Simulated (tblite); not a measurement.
# Geometry relaxation of C₃H₆OSi (part 1 of 2)

C₃H₆OSi, SMILES O=C[SiH]1CC1, computed with GFN2-xTB geometry optimisation, gas phase (tblite 0.8.0).

It belongs to a series of runs on one base structure; here: constitutional isomer.

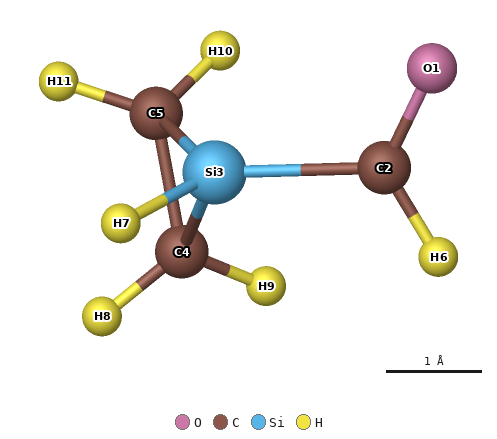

*The starting structure (ball-and-stick view, seen at a tilt; atoms are numbered from 1 in the order of the input).*

Bond lengths as drawn: C–C 1.48 Å, C–H 1.08 to 1.10 Å, C–O 1.23 Å, C–Si 1.84 to 1.91 Å and H–Si 1.48 Å.

**The input**
```
{"job": {"kind": "relax", "xc": "GFN2-xTB", "basis": "xTB"}, "charge": 0, "multiplicity": 1}
O      2.809900     0.569500     0.201200
C      1.953500    -0.305200     0.101400
Si     0.261700    -0.001900     0.747100
C     -1.105600    -0.493900    -0.489200
C     -0.969500     0.957300    -0.222300
H      2.157300    -1.295900    -0.336500
H     -0.146000    -0.518700     2.071700
H     -1.918300    -1.030400    -0.015900
H     -0.728300    -0.910000    -1.410200
H     -0.562600     1.578600    -1.013800
H     -1.746600     1.453200     0.340500
```

The first line tells a small driver script what to run in tblite; the rest is the geometry in Å.

Run on 1 CPU thread, shared host.

Launch command:
```bash
OMP_NUM_THREADS=1 python <driver script> task.json out
```

**Output**
```
step      E/eV     max force
  0    -412.17133    2.314
  1    -412.29547    2.608
  2    -412.37968    0.801
  3    -412.42749    0.737
  4    -412.47270    0.613
  5    -412.50443    0.546
  6    -412.52600    0.387
  7    -412.53796    0.302
  8    -412.54449    0.279
  9    -412.55007    0.230
 10    -412.55744    0.265
 11    -412.56589    0.333
 12    -412.57268    0.257
 13    -412.57622    0.135
 14    -412.57831    0.114
 15    -412.58048    0.150
 16    -412.58305    0.191
 17    -412.58516    0.149
 18    -412.58634    0.081
 19    -412.58702    0.098
 20    -412.58751    0.080
 21    -412.58789    0.069
 22    -412.58820    0.057
 23    -412.58853    0.060
 24    -412.58902    0.089
 25    -412.58978    0.096
 26    -412.59095    0.103
 27    -412.59258    0.158
 28    -412.59452    0.186
 29    -412.59677    0.173
 30    -412.59945    0.130
 31    -412.60187    0.172
 32    -412.60497    0.199
 33    -412.60465    0.869
 34    -412.61363    0.227
 35    -412.62100    0.191
 36    -412.62584    1.572
 37    -412.63769    0.186
 38    -412.64420    0.193
 39    -412.62926    2.164
 40    -412.65553    0.282
 41    -412.66169    0.361
 42    -412.65623    2.037
 43    -412.67905    0.352
 44    -412.68565    0.402
 45    -412.69190    1.438
 46    -412.70390    0.396
 47    -412.70996    0.337
 48    -412.72381    1.052
 49    -412.73424    0.256
 50    -412.74113    0.262
 51    -412.75067    0.728
 52    -412.75868    0.241
 53    -412.76380    0.231
 54    -412.77522    0.271
 55    -412.78159    0.227
 56    -412.78932    0.278
 57    -412.79290    0.202
 58    -412.79519    0.341
 59    -412.79774    0.163
 60    -412.80049    0.096
 61    -412.80155    0.079
 62    -412.80193    0.079
 63    -412.80232    0.075
 64    -412.80312    0.067
 65    -412.80404    0.082
 66    -412.80512    0.090
 67    -412.80576    0.050
 68    -412.80605    0.032
 69    -412.80620    0.041
 70    -412.80633    0.040
 71    -412.80643    0.043
 72    -412.80648    0.032
 73    -412.80651    0.021
 74    -412.80654    0.021
 75    -412.80658    0.022
 76    -412.80663    0.022
 77    -412.80668    0.020
 78    -412.80671    0.017
 79    -412.80674    0.019
 80    -412.80679    0.030
 81    -412.80686    0.040
 82    -412.80695    0.041
 83    -412.80701    0.030
 84    -412.80704    0.018
 85    -412.80706    0.010
```

**Trajectory as extended XYZ (Å, eV, eV/Å), 42 of the 86 frames kept, from step=0 to step=85**
```
11
Properties=species:S:1:pos:R:3:forces:R:3 step=0 energy=-412.17133
O     2.8099    0.5695    0.2012   -0.5550  -1.3890  -0.4280
C     1.9535   -0.3052    0.1014    1.9230   1.2240   0.1240
Si    0.2617   -0.0019    0.7471   -1.4070  -1.0020   1.5400
C    -1.1056   -0.4939   -0.4892    0.5740  -1.4740   0.5620
C    -0.9695    0.9573   -0.2223   -0.2340   1.8510  -0.2770
H     2.1573   -1.2959   -0.3365    0.4490   0.0880  -0.1310
H    -0.1460   -0.5187    2.0717    0.4230   0.3340  -0.2870
H    -1.9183   -1.0304   -0.0159   -0.1500   0.2140  -0.5520
H    -0.7283   -0.9100   -1.4102   -0.5340   0.1720  -0.2450
H    -0.5626    1.5786   -1.0138   -0.3140  -0.0120  -0.0660
H    -1.7466    1.4532    0.3405   -0.1730  -0.0060  -0.2400
11
Properties=species:S:1:pos:R:3:forces:R:3 step=2 energy=-412.37968
O     2.8244    0.5567    0.1902    0.1610  -0.4270  -0.2710
C     1.9745   -0.2969    0.1061    0.1140   0.3770   0.3990
Si    0.2241   -0.0301    0.7823   -0.0280  -0.2050  -0.3130
C    -1.0846   -0.5267   -0.4703    0.4530   0.1730   0.3030
C    -0.9729    0.9955   -0.2263    0.2210  -0.6350   0.2940
H     2.1717   -1.2920   -0.3406    0.3230   0.1360  -0.1080
H    -0.1345   -0.5102    2.0696    0.0890  -0.0390   0.7950
H    -1.9263   -1.0255   -0.0324   -0.4100   0.0150  -0.3850
H    -0.7448   -0.9054   -1.4189   -0.3910   0.0740  -0.2040
H    -0.5705    1.5817   -1.0199   -0.0660   0.3050  -0.4000
H    -1.7556    1.4556    0.3343   -0.4650   0.2260  -0.1100
11
Properties=species:S:1:pos:R:3:forces:R:3 step=4 energy=-412.47270
O     2.8540    0.5418    0.1723   -0.1700  -0.2370  -0.0280
C     1.9791   -0.2894    0.1267    0.5080   0.0660   0.0030
Si    0.2135   -0.0565    0.7927    0.4810   0.0210   0.2760
C    -1.0606   -0.5411   -0.4523   -0.5010   0.0000  -0.3530
C    -0.9657    0.9917   -0.2165    0.0110   0.0130   0.0140
H     2.1953   -1.2801   -0.3470    0.0190   0.1900   0.0560
H    -0.1227   -0.5068    2.1115    0.1450   0.0540   0.4830
H    -1.9495   -1.0200   -0.0639   -0.0950   0.1040  -0.3060
H    -0.7751   -0.8979   -1.4323   -0.2100   0.0860  -0.0280
H    -0.5813    1.5950   -1.0385   -0.2260  -0.1820   0.2170
H    -1.7816    1.4660    0.3214    0.0390  -0.1150  -0.3330
11
Properties=species:S:1:pos:R:3:forces:R:3 step=6 energy=-412.52600
O     2.8789    0.5295    0.1588    0.0870   0.2560   0.1400
C     2.0007   -0.2898    0.1416    0.1070  -0.1510  -0.0980
Si    0.2240   -0.0762    0.8134   -0.0870   0.0150   0.1050
C    -1.0655   -0.5461   -0.4539   -0.2300   0.1880  -0.1240
C    -0.9587    0.9853   -0.2068   -0.0210  -0.0040   0.0150
H     2.2144   -1.2629   -0.3494   -0.0600  -0.1220   0.0030
H    -0.1036   -0.4995    2.1679    0.2230   0.1680  -0.0100
H    -1.9750   -1.0107   -0.1042   -0.1030   0.0620  -0.0800
H    -0.8094   -0.8877   -1.4461   -0.0050   0.0610  -0.0460
H    -0.6015    1.5943   -1.0403   -0.0700  -0.2640   0.2740
H    -1.7988    1.4665    0.2930    0.1590  -0.2110  -0.1800
11
Properties=species:S:1:pos:R:3:forces:R:3 step=8 energy=-412.54449
O     2.8881    0.5343    0.1615   -0.0080   0.0910   0.1230
C     2.0151   -0.2924    0.1435   -0.1050   0.0210  -0.0150
Si    0.2249   -0.0824    0.8220   -0.1200  -0.0780  -0.1240
C    -1.0783   -0.5379   -0.4607    0.0280  -0.0420   0.0370
C    -0.9563    0.9785   -0.2008    0.0080  -0.0710   0.0610
H     2.2188   -1.2640   -0.3506    0.0210  -0.1150  -0.0090
H    -0.0844   -0.4877    2.1893    0.2010   0.1680  -0.0970
H    -1.9909   -1.0037   -0.1230   -0.1160   0.0630  -0.0150
H    -0.8219   -0.8801   -1.4534    0.0360   0.0740  -0.0290
H    -0.6105    1.5815   -1.0287    0.1310  -0.0520  -0.0070
H    -1.7992    1.4565    0.2750   -0.0760  -0.0600   0.0750
11
Properties=species:S:1:pos:R:3:forces:R:3 step=10 energy=-412.55744
O     2.8881    0.5428    0.1749   -0.1840  -0.1800   0.0630
C     2.0191   -0.2916    0.1417   -0.0910   0.0500   0.0010
Si    0.2190   -0.0919    0.8180    0.1180  -0.1150  -0.1680
C    -1.0885   -0.5370   -0.4649    0.0370  -0.1770   0.0340
C    -0.9556    0.9710   -0.1935   -0.0520   0.0160  -0.0220
H     2.2221   -1.2732   -0.3508    0.0750   0.1240   0.0570
H    -0.0544   -0.4652    2.1938    0.1320   0.1040   0.0170
H    -2.0098   -0.9936   -0.1359   -0.0680   0.0320  -0.0240
H    -0.8257   -0.8690   -1.4598    0.0130   0.0340  -0.0110
H    -0.6051    1.5669   -1.0192    0.1650   0.0720  -0.1050
H    -1.8038    1.4435    0.2695   -0.1450   0.0400   0.1590
11
Properties=species:S:1:pos:R:3:forces:R:3 step=12 energy=-412.57268
O     2.8794    0.5460    0.1985   -0.1680  -0.1940   0.0200
C     2.0154   -0.2919    0.1385   -0.0380  -0.0550   0.0010
Si    0.2159   -0.1139    0.8031    0.1130  -0.0340  -0.0110
C    -1.1001   -0.5466   -0.4680   -0.0560  -0.0430  -0.0480
C    -0.9591    0.9631   -0.1861   -0.0720   0.0490  -0.1080
H     2.2325   -1.2771   -0.3473    0.1000   0.2040   0.0420
H    -0.0022   -0.4258    2.2003    0.0700   0.0360   0.0630
H    -2.0405   -0.9779   -0.1557    0.0370  -0.0500  -0.0360
H    -0.8306   -0.8519   -1.4699   -0.0320  -0.0660   0.0100
H    -0.5870    1.5510   -1.0117    0.0280   0.0920  -0.0190
H    -1.8183    1.4275    0.2723    0.0170   0.0620   0.0860
11
Properties=species:S:1:pos:R:3:forces:R:3 step=15 energy=-412.58048
O     2.8660    0.5376    0.2128    0.0330   0.1010   0.0700
C     2.0058   -0.2997    0.1381   -0.0200  -0.0310   0.0210
Si    0.2150   -0.1244    0.7955   -0.1390   0.0410   0.0260
C    -1.1079   -0.5505   -0.4728   -0.0130   0.0620  -0.0280
C    -0.9649    0.9615   -0.1911    0.0360  -0.0100   0.0070
H     2.2474   -1.2667   -0.3457    0.0460  -0.1120  -0.0880
H     0.0280   -0.4047    2.2063    0.0440   0.0230   0.0060
H    -2.0505   -0.9780   -0.1667    0.0090  -0.0680  -0.0090
H    -0.8356   -0.8530   -1.4740   -0.0260  -0.0820  -0.0170
H    -0.5783    1.5538   -1.0098   -0.0700   0.0480   0.0210
H    -1.8196    1.4267    0.2814    0.1000   0.0270  -0.0080
11
Properties=species:S:1:pos:R:3:forces:R:3 step=17 energy=-412.58516
O     2.8542    0.5354    0.2297    0.0010   0.0980   0.0860
C     1.9997   -0.3077    0.1397    0.0530   0.0280   0.0000
Si    0.2054   -0.1284    0.7932   -0.0310  -0.0240  -0.0110
C    -1.1169   -0.5486   -0.4807    0.0240  -0.0230   0.0140
C    -0.9669    0.9608   -0.1963    0.0590   0.0020   0.0470
H     2.2637   -1.2652   -0.3518   -0.0370  -0.1270  -0.0690
H     0.0543   -0.3873    2.2133    0.0020   0.0180  -0.0200
H    -2.0558   -0.9852   -0.1764   -0.0260  -0.0130   0.0100
H    -0.8426   -0.8627   -1.4782   -0.0030  -0.0310  -0.0170
H    -0.5792    1.5617   -1.0064   -0.0570   0.0370  -0.0350
H    -1.8106    1.4299    0.2879    0.0150   0.0350  -0.0050
11
Properties=species:S:1:pos:R:3:forces:R:3 step=19 energy=-412.58702
O     2.8482    0.5390    0.2422   -0.0280  -0.0110   0.0480
C     2.0001   -0.3102    0.1396    0.0340   0.0030  -0.0060
Si    0.2012   -0.1322    0.7912    0.0780  -0.0520  -0.0290
C    -1.1207   -0.5493   -0.4838    0.0100  -0.0340   0.0190
C    -0.9652    0.9608   -0.1963    0.0170   0.0080   0.0040
H     2.2683   -1.2700   -0.3572   -0.0340   0.0250  -0.0090
H     0.0670   -0.3776    2.2148   -0.0180   0.0090  -0.0090
H    -2.0600   -0.9880   -0.1803   -0.0090   0.0190   0.0060
H    -0.8454   -0.8675   -1.4807   -0.0050  -0.0020   0.0090
H    -0.5819    1.5657   -1.0059   -0.0420   0.0130  -0.0340
H    -1.8061    1.4321    0.2904   -0.0040   0.0220   0.0010
11
Properties=species:S:1:pos:R:3:forces:R:3 step=21 energy=-412.58789
O     2.8455    0.5410    0.2500    0.0130  -0.0410   0.0230
C     2.0018   -0.3111    0.1393   -0.0120  -0.0140   0.0050
Si    0.2038   -0.1363    0.7886    0.0260  -0.0150  -0.0140
C    -1.1206   -0.5512   -0.4832   -0.0070   0.0060   0.0060
C    -0.9630    0.9612   -0.1959   -0.0050  -0.0080  -0.0170
H     2.2672   -1.2712   -0.3604    0.0100   0.0680  -0.0070
H     0.0689   -0.3745    2.2137   -0.0150   0.0070  -0.0130
H    -2.0613   -0.9881   -0.1803    0.0050   0.0240   0.0070
H    -0.8464   -0.8700   -1.4808   -0.0080   0.0070   0.0200
H    -0.5864    1.5683   -1.0084   -0.0300  -0.0220  -0.0100
H    -1.8040    1.4346    0.2914    0.0240  -0.0130   0.0010
11
Properties=species:S:1:pos:R:3:forces:R:3 step=23 energy=-412.58853
O     2.8442    0.5394    0.2582    0.0520  -0.0170   0.0250
C     2.0020   -0.3128    0.1397   -0.0110   0.0090   0.0100
Si    0.2067   -0.1402    0.7856   -0.0510   0.0290   0.0110
C    -1.1209   -0.5520   -0.4825   -0.0140   0.0200  -0.0030
C    -0.9615    0.9607   -0.1970    0.0000  -0.0170  -0.0080
H     2.2680   -1.2675   -0.3642    0.0320   0.0150  -0.0380
H     0.0692   -0.3716    2.2120   -0.0120   0.0060  -0.0200
H    -2.0618   -0.9873   -0.1797   -0.0080   0.0150   0.0180
H    -0.8480   -0.8723   -1.4795   -0.0050   0.0080   0.0040
H    -0.5923    1.5697   -1.0116   -0.0070  -0.0370  -0.0120
H    -1.8001    1.4363    0.2929    0.0230  -0.0320   0.0110
11
Properties=species:S:1:pos:R:3:forces:R:3 step=25 energy=-412.58978
O     2.8456    0.5337    0.2790    0.0560   0.0090   0.0430
C     2.0024   -0.3150    0.1414    0.0410   0.0420   0.0000
Si    0.2080   -0.1464    0.7804   -0.0630   0.0680   0.0250
C    -1.1245   -0.5525   -0.4820   -0.0180  -0.0020  -0.0080
C    -0.9590    0.9582   -0.1999   -0.0040   0.0000   0.0000
H     2.2736   -1.2581   -0.3757    0.0230  -0.0520  -0.0700
H     0.0724   -0.3624    2.2082   -0.0180  -0.0010   0.0060
H    -2.0659   -0.9831   -0.1784   -0.0390  -0.0100   0.0300
H    -0.8525   -0.8751   -1.4775   -0.0020  -0.0030  -0.0290
H    -0.6039    1.5678   -1.0187    0.0430  -0.0270  -0.0370
H    -1.7909    1.4355    0.2971   -0.0190  -0.0250   0.0390
11
Properties=species:S:1:pos:R:3:forces:R:3 step=27 energy=-412.59258
O     2.8555    0.5193    0.3352   -0.0250  -0.0470   0.0550
C     2.0082   -0.3170    0.1450    0.1410   0.0640  -0.0290
Si    0.2085   -0.1564    0.7695    0.0510   0.0800   0.0030
C    -1.1357   -0.5545   -0.4811   -0.0200  -0.0470  -0.0020
C    -0.9539    0.9522   -0.2074   -0.0470   0.0520  -0.0230
H     2.2886   -1.2370   -0.4101   -0.0240  -0.0260  -0.0610
H     0.0784   -0.3391    2.1993   -0.0320  -0.0110   0.0680
H    -2.0807   -0.9718   -0.1725   -0.0460  -0.0530   0.0210
H    -0.8641   -0.8806   -1.4748   -0.0240  -0.0290  -0.0470
H    -0.6283    1.5581   -1.0394    0.1080   0.0030  -0.0380
H    -1.7709    1.4294    0.3105   -0.0810   0.0140   0.0540
11
Properties=species:S:1:pos:R:3:forces:R:3 step=29 energy=-412.59677
O     2.8764    0.4959    0.4088   -0.0710  -0.1110   0.0440
C     2.0233   -0.3159    0.1482    0.1060   0.0170  -0.0480
Si    0.2127   -0.1585    0.7570    0.1590   0.0380  -0.0580
C    -1.1493   -0.5581   -0.4777    0.0000  -0.0560   0.0170
C    -0.9509    0.9476   -0.2201   -0.0840   0.0570  -0.0240
H     2.3046   -1.2065   -0.4610   -0.0650   0.0880  -0.0020
H     0.0712   -0.3168    2.1889   -0.0210   0.0010   0.0690
H    -2.0989   -0.9598   -0.1577    0.0210  -0.0770  -0.0180
H    -0.8802   -0.8893   -1.4718   -0.0740  -0.0440   0.0060
H    -0.6545    1.5427   -1.0717    0.1060   0.0260   0.0430
H    -1.7490    1.4213    0.3311   -0.0770   0.0610  -0.0290
11
Properties=species:S:1:pos:R:3:forces:R:3 step=31 energy=-412.60187
O     2.8947    0.4731    0.4621   -0.0150  -0.1230   0.0270
C     2.0378   -0.3147    0.1473   -0.0230   0.0260  -0.0060
Si    0.2226   -0.1499    0.7466    0.0270  -0.0190  -0.0200
C    -1.1568   -0.5621   -0.4730    0.0420   0.0150   0.0370
C    -0.9553    0.9478   -0.2318   -0.0230  -0.0380   0.0330
H     2.3116   -1.1794   -0.5006   -0.0460   0.1100   0.0000
H     0.0563   -0.3069    2.1842    0.0290   0.0340  -0.0850
H    -2.1069   -0.9599   -0.1435    0.0920  -0.0560  -0.0220
H    -0.8962   -0.9008   -1.4687   -0.0870  -0.0220   0.0600
H    -0.6634    1.5345   -1.0938    0.0260   0.0100   0.1360
H    -1.7390    1.4208    0.3453   -0.0210   0.0610  -0.1590
11
Properties=species:S:1:pos:R:3:forces:R:3 step=33 energy=-412.60465
O     2.9287    0.4165    0.5836   -0.4910  -0.6460  -0.3120
C     2.0605   -0.3140    0.1451    0.3750   0.4610   0.2860
Si    0.2441   -0.1391    0.7210   -0.2370  -0.0470   0.1000
C    -1.1694   -0.5707   -0.4612    0.0430   0.1010  -0.0130
C    -0.9651    0.9442   -0.2529    0.0970  -0.1220   0.1330
H     2.3256   -1.1130   -0.5857    0.0080   0.2160   0.0580
H     0.0381   -0.2759    2.1679    0.1150   0.0680  -0.2860
H    -2.1163   -0.9682   -0.1201    0.1240  -0.0110   0.0790
H    -0.9407   -0.9302   -1.4578   -0.0070   0.0360   0.0530
H    -0.6813    1.5235   -1.1260   -0.0650  -0.0540   0.2110
H    -1.7189    1.4295    0.3603    0.0400  -0.0030  -0.3080
11
Properties=species:S:1:pos:R:3:forces:R:3 step=35 energy=-412.62100
O     2.9286    0.4098    0.5631    0.0370  -0.0790   0.0490
C     2.0551   -0.3093    0.1460   -0.0560   0.0750   0.0530
Si    0.2412   -0.1370    0.7261   -0.1750  -0.0400   0.0660
C    -1.1629   -0.5693   -0.4598   -0.0160   0.0220  -0.0450
C    -0.9670    0.9420   -0.2451    0.1160  -0.0440   0.0820
H     2.3172   -1.1103   -0.5747   -0.0330   0.0260  -0.0970
H     0.0413   -0.2801    2.1638    0.0820   0.0460  -0.1190
H    -2.1050   -0.9757   -0.1224    0.0450  -0.0090   0.1390
H    -0.9431   -0.9269   -1.4561    0.0640   0.0200  -0.0410
H    -0.6674    1.5248   -1.1060   -0.0230  -0.0230   0.0590
H    -1.7325    1.4347    0.3391   -0.0390   0.0060  -0.1460
11
Properties=species:S:1:pos:R:3:forces:R:3 step=37 energy=-412.63769
O     2.9509    0.3560    0.6327    0.0140  -0.0250   0.1020
C     2.0631   -0.3013    0.1507   -0.0470  -0.0490  -0.0560
Si    0.2440   -0.1371    0.7139    0.0320  -0.0590   0.0030
C    -1.1705   -0.5740   -0.4541   -0.0480  -0.0350  -0.0700
C    -0.9690    0.9325   -0.2468    0.0130   0.0850   0.0070
H     2.3201   -1.0539   -0.6261   -0.0770   0.0710  -0.0700
H     0.0466   -0.2509    2.1412    0.0420   0.0050   0.1460
H    -2.1052   -0.9814   -0.1024   -0.0010  -0.0090   0.1860
H    -0.9721   -0.9367   -1.4502    0.1200  -0.0040  -0.1220
H    -0.6680    1.5099   -1.1061    0.0230   0.0200  -0.0890
H    -1.7344    1.4394    0.3212   -0.0720   0.0000  -0.0360
11
Properties=species:S:1:pos:R:3:forces:R:3 step=39 energy=-412.62926
O     3.0090    0.2104    0.8195   -1.5510  -0.9710  -1.1560
C     2.0930   -0.2868    0.1594    1.2020   0.4300   0.5280
Si    0.2631   -0.1277    0.6802    0.1790  -0.0900   0.0620
C    -1.1910   -0.5879   -0.4405   -0.0480  -0.0250  -0.1280
C    -0.9813    0.9187   -0.2639   -0.0350   0.1010  -0.1030
H     2.3284   -0.8969   -0.7696   -0.0070   0.5200   0.5570
H     0.0408   -0.1859    2.1031    0.0490  -0.0270   0.2550
H    -2.1058   -1.0007   -0.0353    0.1050   0.0860   0.1600
H    -1.0435   -0.9723   -1.4406    0.1560   0.0440  -0.0220
H    -0.6708    1.4777   -1.1317   -0.0350  -0.0100  -0.1580
H    -1.7365    1.4540    0.2934   -0.0150  -0.0560   0.0050
11
Properties=species:S:1:pos:R:3:forces:R:3 step=41 energy=-412.66169
O     2.9779    0.2717    0.7314   -0.2730  -0.2220  -0.0790
C     2.0770   -0.2949    0.1561    0.1370   0.0500  -0.0110
Si    0.2526   -0.1348    0.6966    0.0390  -0.0530   0.0450
C    -1.1824   -0.5819   -0.4497   -0.0020   0.0000  -0.0550
C    -0.9756    0.9263   -0.2553   -0.0100   0.0480  -0.0790
H     2.3222   -0.9624   -0.7034   -0.0570   0.1640   0.0320
H     0.0496   -0.2136    2.1249    0.0410  -0.0140   0.1700
H    -2.1029   -0.9934   -0.0593    0.0700   0.0500   0.1100
H    -1.0070   -0.9555   -1.4489    0.0940   0.0240  -0.0230
H    -0.6653    1.4932   -1.1195   -0.0200  -0.0110  -0.0990
H    -1.7408    1.4479    0.3011   -0.0190  -0.0350  -0.0110
```

Timing: the GFN2-xTB geometry optimisation behind this (11 atoms in its input) took 0.39 s (wall time) on one thread of Arm Neoverse V1, with a peak memory of 0.18 GiB. The machine was shared with other jobs.
